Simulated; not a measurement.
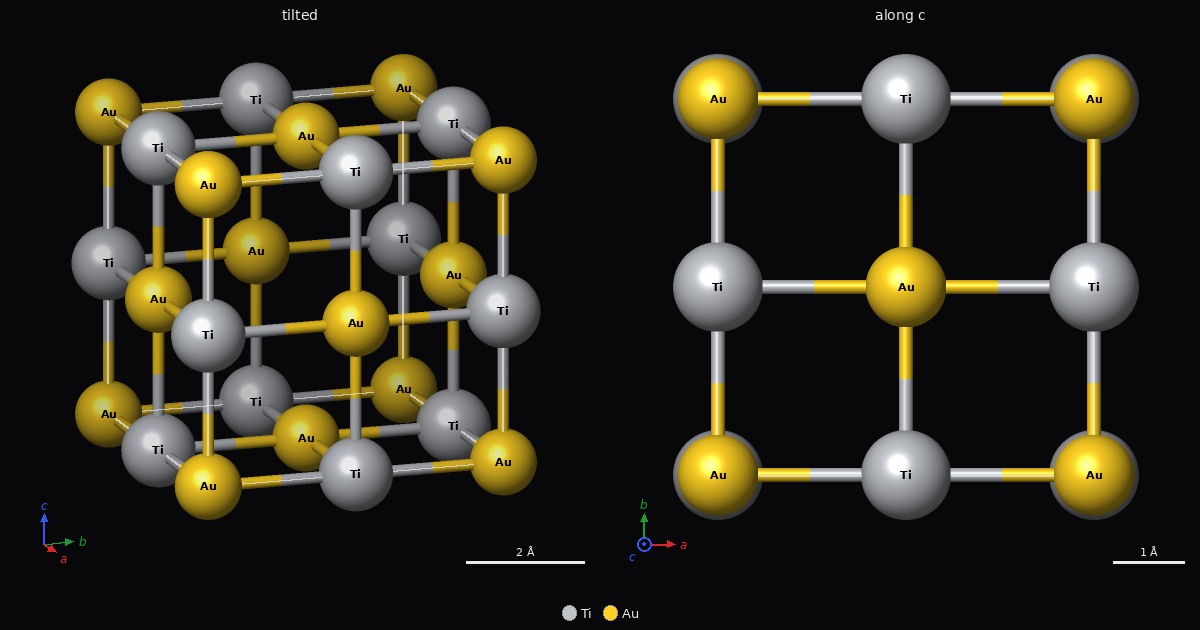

An orthographic ball-and-stick view of the structure, slightly off an axis and along the c axis. The edges of the conventional unit cell are marked. Cell: a = 5.32 Å, b = 5.32 Å, c = 5.32 Å, α = 90.00°, β = 90.00°, γ = 90.00°.

The model was built from a random cell made by a generator, so it need not be a real form of the compound. Earlier steps of the study, as a rule a relaxation of our own, may have changed the cell and positions, so they can lie some per cent off the listed ones. A calculation with the program used it as input.

In words:

Answer. The solid is Ti₃Au₄. It is primitive cubic, space group Pm-3m (No. 221). Cell content 3 Ti, 4 Au; Z = 1. Ti bonds to six Au in an octahedral arrangement at about 2.7 Å. Au takes two kinds of site: 3c with four Ti in a square planar arrangement at about 2.7 Å; 1a with six Ti in an octahedral arrangement at about 2.7 Å. The bonds build a three-dimensional framework.

All computed values are from DFT PBE, scalar-relativistic, plane waves, PAW. Settings: a cutoff energy of 420 eV, k-grid 8×8×8, Gaussian smearing of 0.1 eV, no spin polarisation.

Metal or not?

Answer. A metal: bands cross the Fermi level.

Predict the Bader charges.

Answer. Ti +1.44 e; Au -1.51 to -0.93 e.

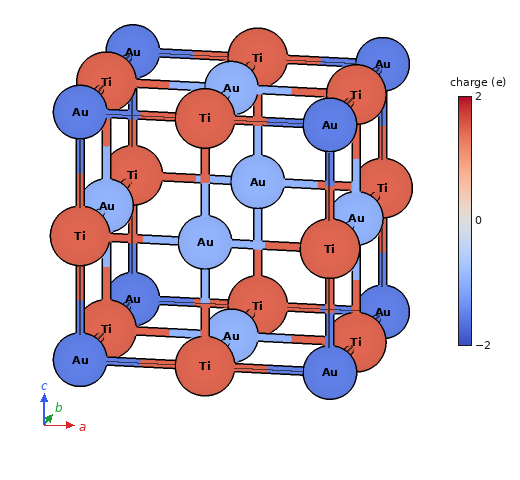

The atoms coloured by those charges. The run's cell of 7 atoms is drawn.

Is this an equilibrium geometry for the method given?

Answer. Yes. All forces vanish to within 0.01 eV/Å. The pressure is 0.0 GPa, close to zero.

Time and hardware: the PBE single point behind this (7 atoms in its input) needed 1.8 min on one thread of Intel Xeon at 2.6 GHz (Ice Lake), with a peak memory of 0.84 GiB. The command was `dft run input.yaml --threads 1 --pin off --max-ram 2560MiB --backend cpu --events-out ev --progress --plain --runs-dir out`. The host was shared, so the time is rough. The program was a development build.
